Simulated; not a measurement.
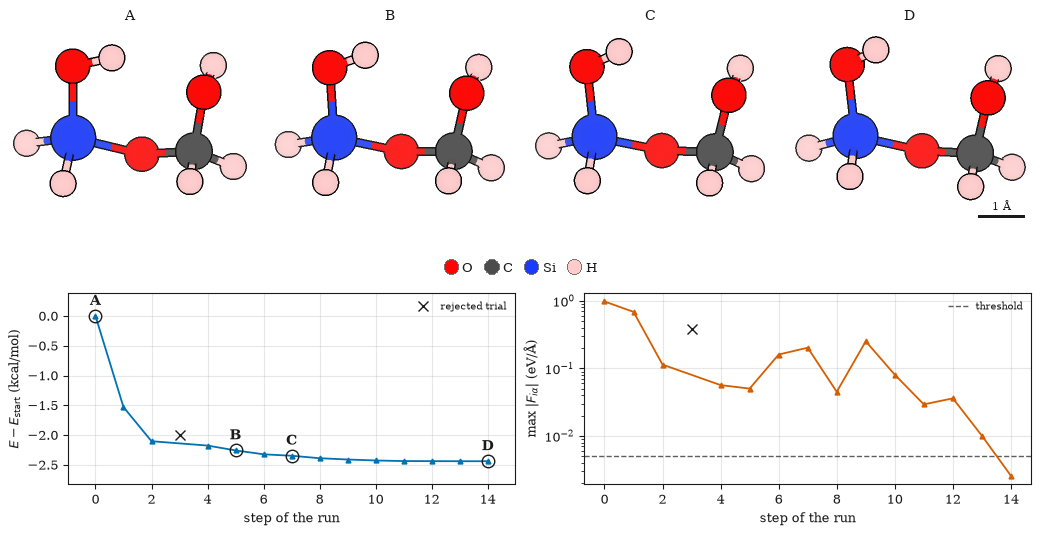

Frames of a relaxation of CH6O3Si, marked on the history of the run. Style: ball-and-stick. Shown at a tilt.

The start comes from PBE-D4/def2-SVP.

Computed with RKS PBE0-D4/def2-TZVP.

The input:
```yaml
crystal:
  periodic: [false, false, false]
  atoms:
    - {symbol: O, position_ang: [-0.655715, 1.544820, -0.137194]}
    - {symbol: C, position_ang: [-0.977190, 0.342540, -0.817892]}
    - {symbol: O, position_ang: [-0.704817, -0.802243, -0.052266]}
    - {symbol: Si, position_ang: [0.901657, -1.080225, 0.433075]}
    - {symbol: O, position_ang: [1.443610, 0.178114, 1.392636]}
    - {symbol: H, position_ang: [-1.267833, 1.612568, 0.622137]}
    - {symbol: H, position_ang: [-2.056593, 0.307124, -1.091445]}
    - {symbol: H, position_ang: [-0.368474, 0.370660, -1.752396]}
    - {symbol: H, position_ang: [1.720451, -1.222033, -0.825827]}
    - {symbol: H, position_ang: [0.898821, -2.333948, 1.241724]}
    - {symbol: H, position_ang: [1.131484, 1.025624, 1.007947]}
basis:
  gaussian: {orbitals: def2-TZVP}
hamiltonian: {xc: pbe0, dispersion: d4}
relax: {f_tol: 0.005, max_steps: 150}
```

Run as
```bash
dft run in.yaml --threads 4 --pin off --events-out ev --progress --plain --max-ram 10444MiB
```

What happens along the run?

Answer. The atom that moves furthest after the best rigid fit is H11 (0.40 Å). By element the largest moves are H 0.40 Å, O 0.19 Å, C 0.07 Å, Si 0.06 Å. Among the contacts that change: O3–Si4 1.701 → 1.652 Å, Si4–O5 1.673 → 1.638 Å, C2–H8 1.116 → 1.095 Å, Si4–H9 1.508 → 1.489 Å. Bond angles that change, for instance: Si4–O5–H11 108.8° → 115.4°, O3–Si4–O5 110.3° → 113.5°, C2–O3–Si4 118.2° → 121.0°. The energy falls by 2.44 kcal/mol in 13 accepted moves (14 points after the start). Largest force component: 0.98 eV/Å at the start, 0.0026 eV/Å at the end. The line search rejected the trial step at point 3 of the run, counted from 0. From step 0 to 5: H11 moves most (0.16 Å), energy −2.26 kcal/mol. From step 5 to 7: H11 moves most (0.16 Å), energy −0.09 kcal/mol. From step 7 to 14: H9 moves most (0.13 Å), energy −0.09 kcal/mol.

| step | E − E(0), kcal/mol | largest force component, eV/Å | note |
| --- | --- | --- | --- |
| 0 | 0.00 | 0.9812 |  |
| 1 | -1.53 | 0.6883 |  |
| 2 | -2.10 | 0.1139 |  |
| 3 | -2.00 | 0.3793 | rejected |
| 4 | -2.18 | 0.0567 |  |
| 5 | -2.26 | 0.0503 |  |
| 6 | -2.32 | 0.1608 |  |
| 7 | -2.35 | 0.2028 |  |
| 8 | -2.39 | 0.0451 |  |
| 9 | -2.41 | 0.2523 |  |
| 10 | -2.43 | 0.0807 |  |
| 11 | -2.44 | 0.0294 |  |
| 12 | -2.44 | 0.0361 |  |
| 13 | -2.44 | 0.0101 |  |
| 14 | -2.44 | 0.0026 |  |

The PBE0-D4/def2-TZVP relaxation behind this (11 atoms in its input) took 49 s on 4 threads of Arm Neoverse V1. The host was shared with other jobs. The program was a development build.
